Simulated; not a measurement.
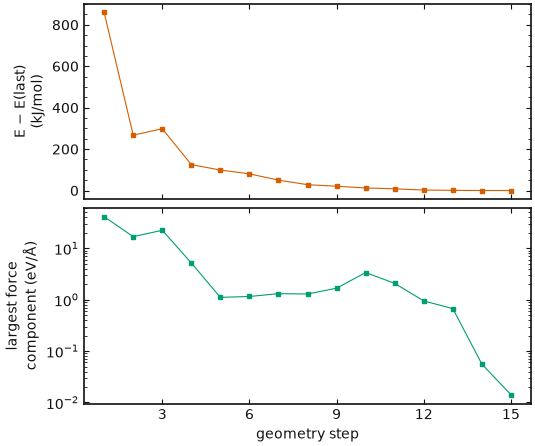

History of a geometry optimisation.

```
crystal:
  periodic: [false, false, false]
  atoms:
    - {symbol: C, position_ang: [0.814440, 0.483440, 1.752165]}
    - {symbol: C, position_ang: [0.000055, 0.151520, 0.256571]}
    - {symbol: Si, position_ang: [-0.723889, -0.003466, -0.837242]}
    - {symbol: H, position_ang: [-1.742059, -0.986518, -0.952739]}
    - {symbol: H, position_ang: [-0.536418, 0.787208, -2.001755]}
    - {symbol: H, position_ang: [1.625963, -0.174478, 1.572789]}
basis:
  gaussian: {orbitals: def2-SVPD}
total_charge: -1
hamiltonian: {xc: pbe, dispersion: d4}
relax: {f_tol: 0.03, max_steps: 250}
```

Command:
```bash
dft run in.yaml --threads 2 --pin off --events-out ev --progress --plain --max-ram 4352MiB
```

> How did the optimisation end?

The optimisation met its thresholds at geometry 15, counting the start as the first. The energy fell by about 860 kJ/mol from the first step to the last, with a rise at step 3. The largest force on an atom goes from about 41 eV/Å at the start to 0.014 eV/Å at the end.

The calculation behind this (6 atoms in its input) took 9.5 s (wall time) on 2 threads of AMD EPYC 9R14. The host was shared with other jobs. The program was a development build.
